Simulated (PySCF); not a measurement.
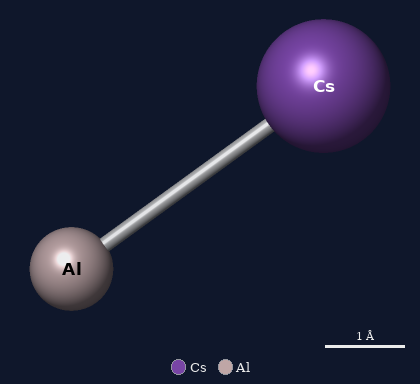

A diatomic species, drawn at its CCSD(T)/def2-SVPD (ROHF) bond length. State: charge −1, doublet. Singly occupied orbitals: π↑. Program: PySCF 2.14.0; Cs def2-SVPD with ECP46, Al def2-SVPD; scalar-relativistic core potentials.

Give the equilibrium distance, the harmonic wavenumber and the dissociation energy to ground-configuration atoms with CCSD(T)/def2-SVPD (ROHF); CCSD/def2-SVPD (ROHF); LC-wPBE/def2-SVPD (UKS); MP2/def2-SVPD (ROHF); PBE/def2-SVPD (UKS); PBE0/def2-SVPD (UKS); PBEsol/def2-SVPD (UKS); r2SCAN/def2-SVPD (UKS); revPBE/def2-SVPD (UKS).

The species is AlCs(-).

```
                   level  r_e (Å)  ω_e (cm⁻¹)  D_e (eV)
CCSD(T)/def2-SVPD (ROHF)    3.993          94      0.65
   CCSD/def2-SVPD (ROHF)    4.030          90      0.54
 LC-wPBE/def2-SVPD (UKS)    3.905         102      0.94
    MP2/def2-SVPD (ROHF)    4.026          85      0.47
     PBE/def2-SVPD (UKS)    3.965          88      0.92
    PBE0/def2-SVPD (UKS)    3.950          92      0.88
  PBEsol/def2-SVPD (UKS)    3.901          93      0.98
  r2SCAN/def2-SVPD (UKS)    3.986          91      1.04
  revPBE/def2-SVPD (UKS)    4.031          83      0.88
```

The run warned: large T1 diagnostic. The determinant isn't a pure spin state (⟨S²⟩ up to 1.68).
